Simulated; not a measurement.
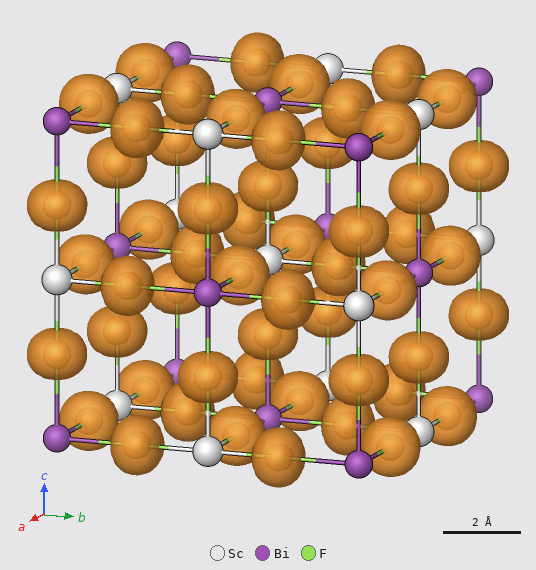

Figure 1: ScBiF₆. Isosurface of the ELF at 0.75 (orange), seen slightly off an axis. Core shells and regions of very low density are left out. Sticks mark near contacts.

Space group Fm-3m; a cell that goes back to a database of computed crystals (as listed there, or changed since), not necessarily the ambient phase; started from the MgZrF6-225 prototype, which need not be the ambient phase.

These are results of DFT, r2SCAN+rVV10, plane waves, PAW, not measurements.

Core electrons are frozen (PAW), and the valence fields are smoothed inside the atomic spheres.

The calculation's input:

```
crystal:
  lattice:
    - [0.0, 4.2711810334, 4.2711810334]
    - [4.2711810334, 0.0, 4.2711810334]
    - [4.2711810334, 4.2711810334, 0.0]
  atoms:
    - { symbol: Sc, position: [0.5, 0.5, 0.5] }
    - { symbol: Bi, position: [0.0, 0.0, 0.0] }
    - { symbol: F, position: [0.7355829333, 0.2644170667, 0.2644170667] }
    - { symbol: F, position: [0.2644170667, 0.7355829333, 0.7355829333] }
    - { symbol: F, position: [0.2644170667, 0.7355829333, 0.2644170667] }
    - { symbol: F, position: [0.7355829333, 0.2644170667, 0.7355829333] }
    - { symbol: F, position: [0.2644170667, 0.2644170667, 0.7355829333] }
    - { symbol: F, position: [0.7355829333, 0.7355829333, 0.2644170667] }
kpoints:
  mp_grid: { grid: [6, 6, 6] }
hamiltonian:
  xc: r2scan
  dispersion: rvv10
scf:
  occupations: { method: fermi_dirac, width: 0.03 }
relax:
  f_tol: 0.01
  cell: {}
  max_steps: 120
output:
  write_density: true
  write_potential: true
  elf: true
  volumetric_format: npy
```

Run with:

```sh
dft run input.yaml --threads 4 --pin off --max-ram 4608MiB --backend cpu --events-out ev --progress --plain --runs-dir out
```

Below, planes, directions and counts refer to the conventional cell (a = 8.54 Å, b = 8.54 Å, c = 8.54 Å, α = 90.00°, β = 90.00°, γ = 90.00°).

Where are the electrons localised?

Answer. At this value the surface marks out 24 regions wrapped around F (the valence shell of each), counted in one cell of 32 atoms. Regions shared between cells count once.

Values along some short contacts:
Sc–F (2.01 Å): the ELF peaks at about 0.80 in the valence shell of F, 0.6 Å from its nucleus, and drops to about 0.10 between the two atoms: no localised pair shows between them. Bi–F (2.26 Å): the ELF is about 0.15 at the midpoint: no shared electron pair shows on this line.

Cost: the r2SCAN+rVV10 relaxation behind this (8 atoms in its input) took 24 s of wall time on 4 threads of Arm Neoverse V1, with a peak memory of 1.2 GiB. The host was shared with other jobs. The program was a development build.
